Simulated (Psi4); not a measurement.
**Single-point calculation of C₃H₉Sb (part 1 of 2)**

The run: single-point calculation of C₃H₉Sb. Method and program: BP86/def2-SVP, UKS, core potentials def2 (Psi4 1.11).

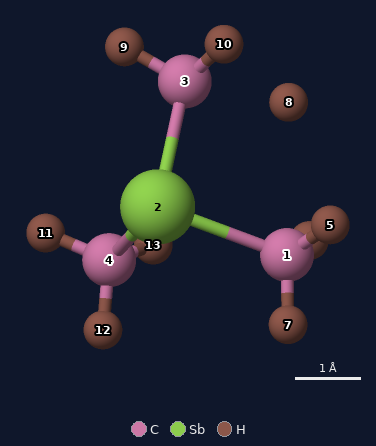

Fig. 1: The structure as given in the input (ball-and-stick view, seen at a tilt; atoms are numbered from 1 in the order of the input). Sticks mark near contacts. Bond lengths as drawn: C–H 1.09 Å and C–Sb 2.16 Å.

Input (c3h9sb.py)
```python
import psi4

psi4.set_memory('1600 MB')
psi4.set_num_threads(1)
psi4.core.set_output_file('c3h9sb.out', False)

mol = psi4.geometry("""
0 1
C
Sb 1 2.157047
C 2 2.157039 1 94.61132
C 2 2.157052 3 94.62533 1 -95.0215
H 1 1.090702 2 109.6939 3 72.94266
H 1 1.090983 5 109.38773 2 120.76145
H 1 1.090707 5 108.63651 6 119.34442
H 6 3.216062 1 142.22472 5 -90.34703
H 3 1.090705 2 109.70212 1 168.03214
H 3 1.090715 9 108.63632 2 -119.89268
H 4 1.090709 2 109.69601 3 -72.90416
H 4 1.090712 11 108.63572 2 119.89242
H 4 1.090981 11 109.38737 12 119.34362
symmetry c1
""")

psi4.set_options({
    'reference': 'uks',
    'guess_mix': True,
})

psi4.set_options({'reference': 'uhf', 'stability_analysis': 'follow', 'max_attempts': 5})
psi4.energy("scf/def2-SVP")
psi4.set_options({'reference': 'uks', 'stability_analysis': 'none', 'guess': 'read', 'guess_mix': False})

E = psi4.energy("bp86/def2-SVP")
print(f'total energy {E:.8f} hartree = {E * 27.211386:.5f} eV')
```

Machine: 1 thread of Intel Xeon @ 2.50GHz (Skylake/Cascade Lake), 160 GiB of memory available, shared host.

Run as:
```bash
python c3h9sb.py
```

The program's output
```
=> Loading Basis Set <=

    Name: DEF2-SVP
    Role: ORBITAL
    Keyword: BASIS

    !!!  WARNING: ECP capability is in beta. Please check occupations closely.  !!!

         ---------------------------------------------------------
                                   SCF
                              UHF Reference
                        1 Threads,   1525 MiB Core
         ---------------------------------------------------------

  ==> Geometry <==

    Molecular point group: c1
    Full point group: C1

    Geometry (in Angstrom), charge = 0, multiplicity = 1:

       Center              X                  Y                   Z               Mass
    ------------   -----------------  -----------------  -----------------  -----------------
         C           -0.209619597173     0.188749470223    -1.979674601199    12.000000000000
         SB          -0.209619597173     0.188749470223     0.177372398801   120.903812000000
         C           -0.209619597173    -1.961307224729     0.350789399153    12.000000000000
         C            1.932155617527     0.377259963879     0.350969789853    12.000000000000
         H           -1.191350806021    -0.112470533801    -2.347235746526     1.007825032230
         H            0.545333988870    -0.504626472586    -2.353196743973     1.007825032230
         H            0.007234709099     1.192517319926    -2.347187966401     1.007825032230
         H            2.063059574929    -3.244668932508    -1.623997764896     1.007825032230
         H            0.003311693305    -2.247066106732     1.381633482377     1.007825032230
         H           -1.190222153095    -2.352069905551     0.076230906619     1.007825032230
         H            2.235491165940     0.188243894663     1.381458311540     1.007825032230
         H            2.235306400546     1.388918547534     0.078391030927     1.007825032230
         H            2.424830797765    -0.338551612059    -0.308669882159     1.007825032230

  Running in c1 symmetry.

  Rotational constants: A =      0.11617  B =      0.11528  C =      0.10070 [cm^-1]
  Rotational constants: A =   3482.74874  B =   3455.99007  C =   3018.86470 [MHz]
  Nuclear repulsion =  203.925440450774261

  Charge       = 0
  Multiplicity = 1
  Electrons    = 50
  Nalpha       = 25
  Nbeta        = 25

  ==> Algorithm <==

  SCF Algorithm Type is DF.
  DIIS enabled.
  MOM disabled.
  Fractional occupation disabled.
  Guess Type is SAD.
  Energy threshold   = 1.00e-06
  Density threshold  = 1.00e-06
  Integral threshold = 1.00e-12

  ==> Primary Basis <==

  Basis Set: DEF2-SVP
    Blend: DEF2-SVP
    Number of shells: 55
    Number of basis functions: 113
    Number of Cartesian functions: 118
    Spherical Harmonics?: true
    Max angular momentum: 2

  Core potential: DEF2-SVP
    Number of shells: 4
    Number of ECP primitives: 18
    Number of ECP core electrons: 28
    Max angular momentum: 3

   => Loading Basis Set <=

    Name: (DEF2-SVP AUX)
    Role: JKFIT
    Keyword: DF_BASIS_SCF

  ==> Integral Setup <==

  DFHelper Memory: AOs need 0.063 GiB; user supplied 1.118 GiB.
  SCF_SUBTYPE=INCORE selected. In-core MEM_DF algorithm will be used.
  Using in-core AOs.

  ==> MemDFJK: Density-Fitted J/K Matrices <==

    J tasked:                   Yes
    K tasked:                   Yes
    wK tasked:                   No
    Memory [MiB]:              1144
    Algorithm:                 Core
    Schwarz Cutoff:           1E-12
    Mask sparsity (%):       1.4567
    Fitting Condition:        1E-10

   => Auxiliary Basis Set <=

  Basis Set: (DEF2-SVP AUX)
    Blend: DEF2-UNIVERSAL-JKFIT
    Number of shells: 175
    Number of basis functions: 605
    Number of Cartesian functions: 756
    Spherical Harmonics?: true
    Max angular momentum: 5

  Minimum eigenvalue in the overlap matrix is 4.5857476320E-03.
  Reciprocal condition number of the overlap matrix is 8.3639715556E-04.
    Using symmetric orthogonalization.

  ==> Pre-Iterations <==

  SCF Guess: Superposition of Atomic Densities via on-the-fly atomic UHF (no occupation information).

   -------------------------
    Irrep   Nso     Nmo
   -------------------------
     A        113     113
   -------------------------
    Total     113     113
   -------------------------

  ==> Iterations <==

                           Total Energy        Delta E     RMS |[F,P]|

   @DF-UHF iter SAD:  -354.77670019068444   -3.54777e+02   0.00000e+00
  Mixing beta HOMO/LUMO orbitals (25,26)
   @DF-UHF iter   1:  -357.21835803504388   -2.44166e+00   6.28572e-03 ADIIS/DIIS
   @DF-UHF iter   2:  -357.15533315317373    6.30249e-02   6.64221e-03 ADIIS/DIIS
   @DF-UHF iter   3:  -357.02746425071541    1.27869e-01   7.84361e-03 ADIIS/DIIS
   @DF-UHF iter   4:  -357.68625001274296   -6.58786e-01   1.25232e-03 ADIIS/DIIS
   @DF-UHF iter   5:  -357.70945193493151   -2.32019e-02   5.93888e-04 ADIIS/DIIS
   @DF-UHF iter   6:  -357.71798865928105   -8.53672e-03   3.59510e-04 ADIIS/DIIS
   @DF-UHF iter   7:  -357.72757520978132   -9.58655e-03   4.21396e-04 ADIIS/DIIS
   @DF-UHF iter   8:  -357.72284364635715    4.73156e-03   3.00201e-04 ADIIS/DIIS
   @DF-UHF iter   9:  -357.72054624186444    2.29740e-03   1.51041e-04 ADIIS/DIIS
   @DF-UHF iter  10:  -357.72127982587733   -7.33584e-04   9.83099e-05 DIIS
   @DF-UHF iter  11:  -357.72226649489460   -9.86669e-04   7.15095e-05 DIIS
   @DF-UHF iter  12:  -357.72267419290785   -4.07698e-04   5.25051e-05 DIIS
   @DF-UHF iter  13:  -357.72300494399394   -3.30751e-04   3.57972e-05 DIIS
   @DF-UHF iter  14:  -357.72325352872735   -2.48585e-04   2.77849e-05 DIIS
   @DF-UHF iter  15:  -357.72336715914213   -1.13630e-04   1.76793e-05 DIIS
   @DF-UHF iter  16:  -357.72339324675261   -2.60876e-05   8.84785e-06 DIIS
   @DF-UHF iter  17:  -357.72340106335355   -7.81660e-06   4.76117e-06 DIIS
   @DF-UHF iter  18:  -357.72340299826254   -1.93491e-06   1.76379e-06 DIIS
   @DF-UHF iter  19:  -357.72340321666360   -2.18401e-07   8.78673e-07 DIIS
  Energy and wave function converged.

    Negative totally symmetric eigenvalue detected: -0.252731
    Wavefunction unstable!
    Lowest UHF->UHF stability eigenvalues:
       A -0.252731

    Rotating orbitals by 0.5 * pi / 2 radians along unstable eigenvector.
    Running SCF again with the rotated orbitals.
   @DF-UHF iter  20:  -357.69342300369391   -3.57693e+02   2.51504e-03 ADIIS/DIIS
   @DF-UHF iter  21:  -357.83173140430722   -1.38308e-01   1.18236e-03 ADIIS/DIIS
   @DF-UHF iter  22:  -357.85001080227164   -1.82794e-02   3.75639e-04 ADIIS/DIIS
   @DF-UHF iter  23:  -357.85280926103582   -2.79846e-03   9.65950e-05 DIIS
   @DF-UHF iter  24:  -357.85302435437785   -2.15093e-04   4.68285e-05 DIIS
   @DF-UHF iter  25:  -357.85309587256427   -7.15182e-05   3.03039e-05 DIIS
   @DF-UHF iter  26:  -357.85314585314836   -4.99806e-05   1.80651e-05 DIIS
   @DF-UHF iter  27:  -357.85316970241604   -2.38493e-05   9.83432e-06 DIIS
   @DF-UHF iter  28:  -357.85317675888450   -7.05647e-06   4.27194e-06 DIIS
   @DF-UHF iter  29:  -357.85317794444165   -1.18556e-06   1.35846e-06 DIIS
   @DF-UHF iter  30:  -357.85317801974742   -7.53058e-08   6.81294e-07 DIIS
    Wavefunction stable under totally symmetric rotations.
    Lowest totally symmetric eigenvalue: 0.093360
    Lowest UHF->UHF stability eigenvalues:
       A 0.093360

    Stability analysis over.

  ==> Post-Iterations <==

   @Spin Contamination Metric:   1.004460228E+00
   @S^2 Expected:                0.000000000E+00
   @S^2 Observed:                1.004460228E+00
   @S   Expected:                0.000000000E+00
   @S   Observed:                0.000000000E+00

    Orbital Energies [Eh]
    ---------------------

    Alpha Occupied:

       1A    -11.224025     2A    -11.224007     3A    -11.223866
       4A     -6.505049     5A     -4.576008     6A     -4.575648
       7A     -4.569335     8A     -1.608337     9A     -1.608107
      10A     -1.601195    11A     -1.601114    12A     -1.597101
      13A     -0.945548    14A     -0.909431    15A     -0.843148
      16A     -0.653078    17A     -0.568580    18A     -0.564321
      19A     -0.560467    20A     -0.547170    21A     -0.540011
      22A     -0.492164    23A     -0.402889    24A     -0.398076
      25A     -0.327467

    Alpha Virtual:

      26A      0.079864    27A      0.131524    28A      0.172321
      29A      0.180823    30A      0.240639    31A      0.248463
      32A      0.250129    33A      0.256169    34A      0.259186
      35A      0.262905    36A      0.297298    37A      0.301250
      38A      0.446009    39A      0.454716    40A      0.478200
      41A      0.499262    42A      0.503693    43A      0.548927
      44A      0.565132    45A      0.601730    46A      0.667760
      47A      0.690763    48A      0.704783    49A      0.726648
      50A      0.751209    51A      0.754848    52A      0.797347
      53A      0.804492    54A      0.858032    55A      0.882947
      56A      0.898981    57A      0.907668    58A      0.932544
      59A      0.941930    60A      0.943062    61A      0.957527
      62A      0.997785    63A      1.003696    64A      1.021788
      65A      1.039359    66A      1.128896    67A      1.213653
      68A      1.438685    69A      1.456388    70A      1.512901
      71A      1.527417    72A      1.556766    73A      1.605812
      74A      1.607475    75A      1.625488    76A      1.650135
      77A      1.806059    78A      1.806181    79A      1.906802
      80A      1.908785    81A      2.005268    82A      2.017705
      83A      2.028212    84A      2.057181    85A      2.060975
      86A      2.094101    87A      2.219666    88A      2.246902
      89A      2.256975    90A      2.258446    91A      2.267663
      92A      2.287063    93A      2.463309    94A      2.514991
      95A      2.516184    96A      2.541711    97A      2.724885
      98A      2.750199    99A      2.756982   100A      2.769570
     101A      2.776962   102A      3.034833   103A      3.053427
     104A      3.122307   105A      3.276753   106A      3.288350
     107A      3.289119   108A      3.299958   109A      3.324622
     110A     19.011547   111A     19.289559   112A     19.306352
     113A     55.097421

    Beta Occupied:

       1A    -11.249331     2A    -11.224900     3A    -11.224882
       4A     -6.504869     5A     -4.575750     6A     -4.575323
       7A     -4.569716     8A     -1.608571     9A     -1.607676
      10A     -1.601288    11A     -1.600965    12A     -1.597492
      13A     -0.955617    14A     -0.911073    15A     -0.908942
      16A     -0.658659    17A     -0.572420    18A     -0.569846
      19A     -0.564928    20A     -0.547324    21A     -0.545383
      22A     -0.443409    23A     -0.412748    24A     -0.407502
      25A     -0.310299

    Beta Virtual:

      26A      0.074783    27A      0.130459    28A      0.130947
      29A      0.178787    30A      0.243269    31A      0.246675
      32A      0.247649    33A      0.249726    34A      0.250291
      35A      0.262959    36A      0.292389    37A      0.301893
      38A      0.447222    39A      0.454830    40A      0.470669
      41A      0.497116    42A      0.502783    43A      0.529031
      44A      0.559489    45A      0.638207    46A      0.665903
      47A      0.682737    48A      0.718055    49A      0.737280
      50A      0.754174    51A      0.763839    52A      0.795248
      53A      0.797267    54A      0.816782    55A      0.874767
      56A      0.889070    57A      0.896426    58A      0.930465
      59A      0.930926    60A      0.943932    61A      0.957393
      62A      0.988470    63A      0.991493    64A      1.020179
      65A      1.024213    66A      1.124271    67A      1.212481
      68A      1.431853    69A      1.455209    70A      1.507900
      71A      1.525214    72A      1.536215    73A      1.622255
      74A      1.736880    75A      1.738393    76A      1.750147
      77A      1.806038    78A      1.806344    79A      1.874093
      80A      1.908064    81A      2.005010    82A      2.016379
      83A      2.028133    84A      2.049016    85A      2.060641
      86A      2.093261    87A      2.172343    88A      2.227445
      89A      2.255080    90A      2.257492    91A      2.266678
      92A      2.286119    93A      2.417194    94A      2.479642
      95A      2.513735    96A      2.534478    97A      2.704649
      98A      2.748961    99A      2.756159   100A      2.767356
     101A      2.776310   102A      3.034353   103A      3.053096
     104A      3.107678   105A      3.276376   106A      3.282529
     107A      3.288497   108A      3.294486   109A      3.318448
     110A     19.010978   111A     19.289941   112A     19.306696
     113A     55.097489

    Final Occupation by Irrep:
              A
    DOCC [    25 ]
    SOCC [     0 ]
    NA   [    25 ]
    NB   [    25 ]

  @DF-UHF Final Energy:  -357.85317801974742

   => Energetics <=

    Nuclear Repulsion Energy =            203.9254404507742606
    One-Electron Energy =                -984.1421518981048848
    Two-Electron Energy =                 422.3635334275832633
    Total Energy =                       -357.8531780197474177

  UHF NO Occupations:
  HONO-2 :   23  A 1.9980738
  HONO-1 :   24  A 1.9967011
  HONO-0 :   25  A 1.1016578
  LUNO+0 :   26  A 0.8983422
  LUNO+1 :   27  A 0.0032989
  LUNO+2 :   28  A 0.0019262
  LUNO+3 :   29  A 0.0011010

Computation Completed

Properties will be evaluated at   0.000000,   0.000000,   0.000000 [a0]

Properties computed using the SCF density matrix

 Multipole Moments:

 ------------------------------------------------------------------------------------
     Multipole            Electronic (a.u.)      Nuclear  (a.u.)        Total (a.u.)
 ------------------------------------------------------------------------------------
```

Timing: the Psi4 run behind this (13 atoms in its input) took 24 s on one thread of Intel Xeon Platinum 8259CL (Skylake/Cascade Lake). The machine was shared with other jobs.
